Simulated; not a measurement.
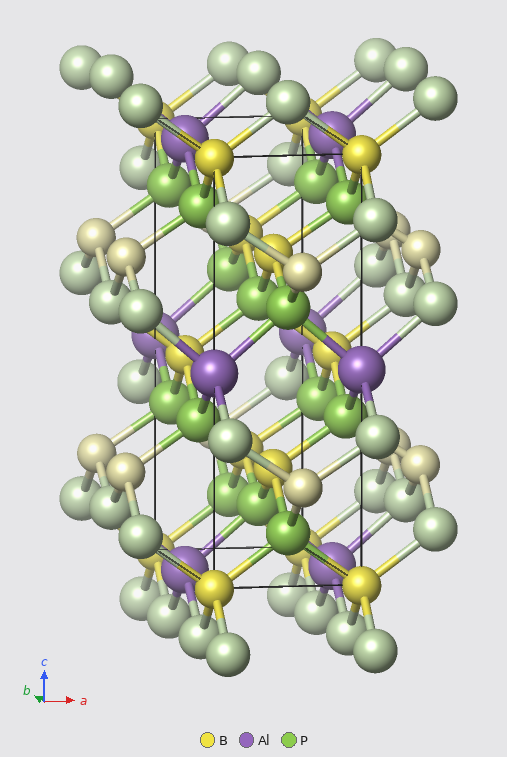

Ball-and-stick representation of a periodic structure, projected slightly off an axis. Atoms at the boundary of the conventional unit cell (the box) are drawn once for each face, edge or corner they touch. Every bond is drawn to its end, so some atoms lie outside the box, in fainter colours.

AlB$_{3}$P$_{4}$, space group Amm2 (No. 38), a = 3.358 Å, b = 6.819 Å, c = 9.713 Å, α = 90.00°, β = 90.00°, γ = 90.00°. The cell started as a structure type filled with these elements by a generator (whether the compound takes this form wasn't checked). Earlier steps of the study, as a rule a relaxation of our own, may have changed the cell and positions, so they can lie some per cent off the listed ones. It was run through an electronic-structure code as a DFT input.

This one geometry was computed with an electronic-structure code (DFT, plane waves, PAW) at four levels of theory: r2SCAN, PBE, PBE0 and HSE06. It was relaxed beforehand with r2SCAN.

Which level gives the highest pressure at this volume, and what does that say about its equilibrium volume?

Highest: PBE (1.1 GPa), which points to the largest equilibrium volume. Lowest, with the smallest volume: PBE0 (-1.0 GPa) and HSE06 (-0.9 GPa). Levels within 0.5 GPa of each other can't be told apart.

How does the band gap change with the level of theory?

PBE: a gap of 0.48 eV, indirect; r2SCAN: a gap of 0.68 eV, indirect; HSE06: a gap of 1.18 eV, indirect; PBE0: a gap of 1.87 eV, indirect.

Collect the results in a table.

| level | cutoff (eV) | k-mesh of the run's cell | gap (eV) | pressure (GPa) |
| --- | --- | --- | --- | --- |
| r2SCAN | 500 | 8×6×6 | 0.68 | 0.0 |
| PBE | 420 | 8×6×6 | 0.48 | 1.1 |
| PBE0 | 420 | 4×4×4 | 1.87 | -1.0 |
| HSE06 | 420 | 4×4×4 | 1.18 | -0.9 |

Gaps are taken on the k-mesh, the band path or extra points of each run.

Wall times with 8 atoms in the input: PBE band structure, 9.9 s; r2SCAN single point, 17 s; HSE06 single point, 89 s; PBE0 single point, 94 s. They ran on 4 threads of Arm Neoverse V1. Launch command: `dft run input.yaml --threads 4 --pin off --max-ram 6451MiB --backend cpu --events-out ev --progress --plain --runs-dir out`. The times give a sense of scale, and aren't a controlled comparison. The hosts were shared, and the program was a development build.
